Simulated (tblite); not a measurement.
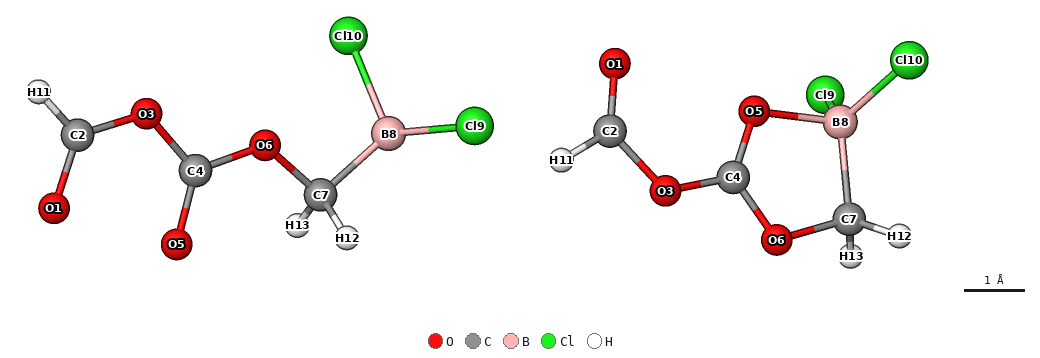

Two geometries of C₃H₃BCl₂O₄, drawn at one scale. One is the start of a relaxation, the other its converged end. A ball-and-stick model, seen at a tilt.

Level of theory: GFN2-xTB geometry optimisation, gas phase in tblite 0.8.0. 

**Which geometry has the lower energy?**

The right one is the relaxed one. The energy falls by 2.475 eV in 289 geometry steps. The largest move after the best rigid fit is that of Cl9, 3.70 Å. Largest moves by element: Cl 3.70 Å, O 2.60 Å, B 1.29 Å, H 1.17 Å, C 0.55 Å. Among the contacts that change: O5–B8 4.345 → 1.622 Å, C4–B8 3.720 → 2.323 Å, O1–C2 1.284 → 1.175 Å, C4–O6 1.374 → 1.283 Å. New bonds form: O5–B8 (4.35 → 1.62 Å). Bond angles that change, for instance: O3–C2–H11 122.2° → 105.6°, C4–O6–C7 125.5° → 109.8°, O1–C2–H11 116.7° → 127.9°. Groups turn about C7–B8 by about 150°.

Time and hardware: the GFN2-xTB geometry optimisation behind this (13 atoms in its input) needed 8.7 s on one thread of Intel Xeon at 2.5 GHz, with a peak memory of 0.18 GiB. The host was shared with other jobs.
